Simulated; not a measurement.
# Settings and their price: liquid Cu at 1420 K (187 atoms)

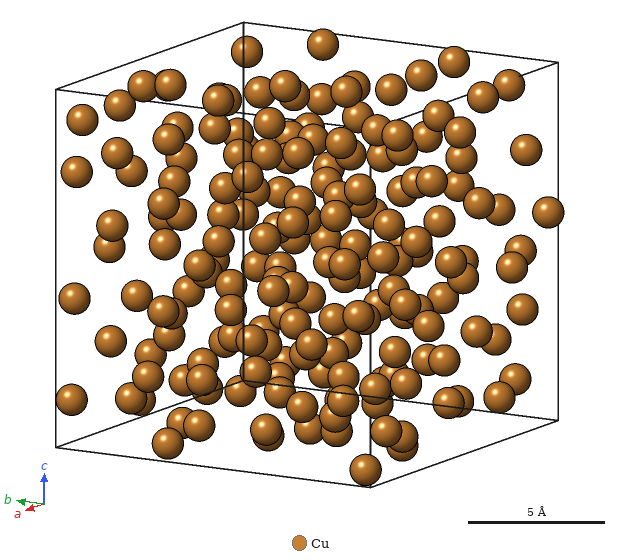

The cell (copper orange). Some periodic images of atoms are drawn too.

Density of this cell: 7.97 g/cm³. The cell holds 187 atoms: 187 Cu. Its edges and angles: a = 13.530 Å, b = 13.530 Å, c = 13.530 Å, α = 90.0°, β = 90.0°, γ = 90.0°. 187 atoms (187 Cu) placed at random at 7.97 g/cm³, melted at 1920 K for 20 ps at fixed volume with the EAM Cu potential (Mishin et al., Phys. Rev. B 63, 224106 (2001)). Snapshot at the end of a hold of 20 ps at 1420 K and fixed volume. The starting density is a measured one.

Geometry: as built.

Reference run: Kohn-Sham DFT, PBE, PAW (set soft_2), plane waves, cutoff 420 eV, Γ point, methfessel-paxton smearing of 0.15 eV.

| Item | Value |
| --- | --- |
| r.m.s. force component | 0.9083 eV/Å |
| pressure | 1.044 GPa |
| spacing of highest filled and lowest empty level | 0.0854 eV |
| SCF cycles | 12 |
| time | 6.7 min on 8 threads of Arm Neoverse V1, shared host |

Q: Estimate how much each variant changes the results, and its time and memory.
- support functions high
- dispersion D3(BJ)+ATM
- functional RPBE
- own harder PAW set (700 eV)
- functional r2SCAN (500 eV)
- cutoff 500 eV
- cutoff 200 eV

Differences are against the plane-wave reference (Kohn-Sham DFT, PBE, PAW (set soft_2), plane waves), whose r.m.s. force component is 0.908 eV/Å. Energies are set beside the reference only for runs with its functional, potentials and electron count. The program adds a Pulay correction for the finite basis to its stress, so pressure follows the cutoff otherwise than in a code without one. Times are for 8 threads of Arm Neoverse V1, shared host. The reference's time includes grids, which some other runs skip.

```csv
run,"Δ force, r.m.s. (meV/Å)",share of r.m.s. force (%),Δ energy (meV/atom),Δ pressure (GPa),cycles,time,host memory (GiB)
reference,-,-,-,-,12,6.7 min,12
support functions high,1.17,0.129,-3.53,-0.019,33,46 min,15
dispersion D3(BJ)+ATM,6.60,0.726,-,-5.12,12,6.3 min,12
functional RPBE,46.6,5.13,-,4.21,12,6.2 min,12
own harder PAW set (700 eV),3.79,0.418,-,0.0248,13,14 min,16
functional r2SCAN (500 eV),75.1,8.27,-,-5.37,19,13 min,17
cutoff 500 eV,0.906,0.0997,-2.66,-0.0133,12,7.9 min,14
cutoff 200 eV,455,50.1,15387,1.90,14,3.5 min,5.0
```

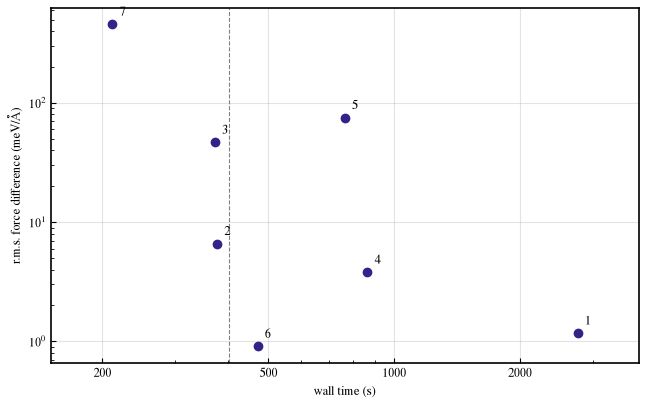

Force difference from the reference against wall time; the dashed line marks the reference's time. Points: 1 support functions high; 2 dispersion D3(BJ)+ATM; 3 functional RPBE; 4 own harder PAW set (700 eV); 5 functional r2SCAN (500 eV); 6 cutoff 500 eV; 7 cutoff 200 eV.

Among the changes of functional, dispersion, potentials or spin set against this reference, functional r2SCAN (500 eV) moves the forces most, by 75 meV/Å r.m.s. (8.3 %). Among numerical settings the force difference runs from 0.91 meV/Å (cutoff 500 eV) to 455 meV/Å (cutoff 200 eV). At 187 atoms the run with support functions high takes roughly 6.8 times the time of plane waves (whose run also made extra analyses, so the like-for-like ratio is larger), in 33 SCF cycles against 12. Differences between support functions and plane waves include what basis error the plane-wave run still has. The electron count is odd and the run has no spin polarisation, so levels at the top are partly filled by construction.

[Logs are printed without paths, hosts, clocks, repeated set-up lines and the standing remarks that a program may print on its own settings, such as how far it seeks lower states.]

[Hosts, paths, dates, database ids (printed as entryN), source tags and the programs' standing remarks are cut or masked in the printed files.]
